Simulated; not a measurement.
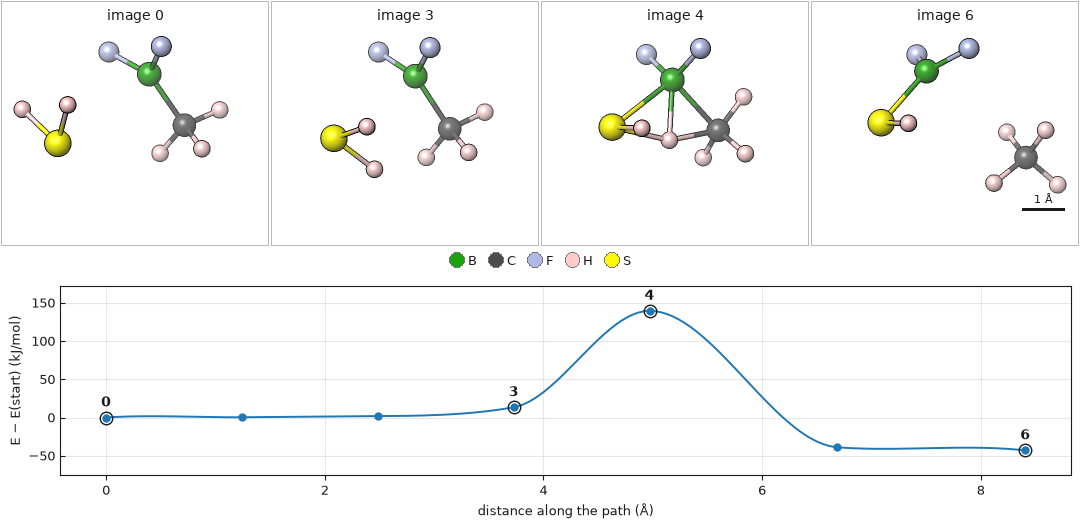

NEB run on CH5BF2S, made up of CH3BF2 and H₂S. Images are numbered from 0 (start) to 6 (end). The picture is a ball-and-stick view, seen at a tilt.

Level of theory: RKS PBE0-D4/def2-SVP.

Input
```yaml
crystal:
  periodic: [false, false, false]
  atoms:
    - {symbol: B, position_ang: [-0.478174, 0.689551, -0.377565]}
    - {symbol: C, position_ang: [0.585149, 0.179658, -1.390589]}
    - {symbol: F, position_ang: [-1.723669, 0.230608, -0.371244]}
    - {symbol: F, position_ang: [-0.239937, 1.703508, 0.445235]}
    - {symbol: H, position_ang: [0.189745, -0.210550, 2.708846]}
    - {symbol: S, position_ang: [0.234410, -1.322706, 1.959247]}
    - {symbol: H, position_ang: [1.600011, 0.306998, -1.012955]}
    - {symbol: H, position_ang: [0.424719, -0.865661, -1.655839]}
    - {symbol: H, position_ang: [0.505236, 0.765585, -2.313968]}
    - {symbol: H, position_ang: [-1.097689, -1.476993, 2.008832]}
basis:
  gaussian: {orbitals: def2-SVP}
hamiltonian: {xc: pbe0, dispersion: d4}
neb:
  images: 5
  climbing: true
  max_iterations: 40
  initial_path: idpp
  final_atoms:
    - {symbol: B, position_ang: [-1.511344, 0.365346, 0.688175]}
    - {symbol: C, position_ang: [1.328682, -0.210644, -1.169476]}
    - {symbol: F, position_ang: [-2.162618, 0.051926, -0.413859]}
    - {symbol: F, position_ang: [-1.046131, 1.593500, 0.811511]}
    - {symbol: H, position_ang: [1.289481, -0.923346, -0.345525]}
    - {symbol: S, position_ang: [-1.304774, -0.882707, 1.969725]}
    - {symbol: H, position_ang: [1.346879, 0.805611, -0.775615]}
    - {symbol: H, position_ang: [2.230084, -0.385806, -1.755863]}
    - {symbol: H, position_ang: [0.453562, -0.340001, -1.806153]}
    - {symbol: H, position_ang: [-0.624019, -0.073879, 2.797079]}
```

Launched with:
```bash
dft run in.yaml --threads 4 --pin off --events-out ev --progress --plain --max-ram 9574MiB
```

### Describe the mechanism and the energy profile.

Breaking: B–C (1.55 → 3.44 Å), H–S (1.34 → 3.48 Å). Forming: B–S (3.17 → 1.80 Å), C–H (4.14 → 1.09 Å). Forward barrier 139.5 kJ/mol, backward barrier 182.4 kJ/mol, with image 4 at the top; the reaction energy is −43.0 kJ/mol. The band converged in 25 iterations. The largest component of the band force went from 3.9 to 0.022 eV/Å. The climbing image converged on the top of the path. The largest force component is 0.28 eV/Å at the start and 0.25 eV/Å at the end; unless such forces sit on atoms held in place, that end is no minimum, and the barrier measured from it can be far off.

Limits of the set-up: the start holds two separate molecules, 3.0 Å apart at their closest, whose relative position is a soft coordinate.

The run behind this (10 atoms in its input) took 5.2 min of wall time on 4 threads of Arm Neoverse N1. The host was shared, so the time is rough. The program was a development build.
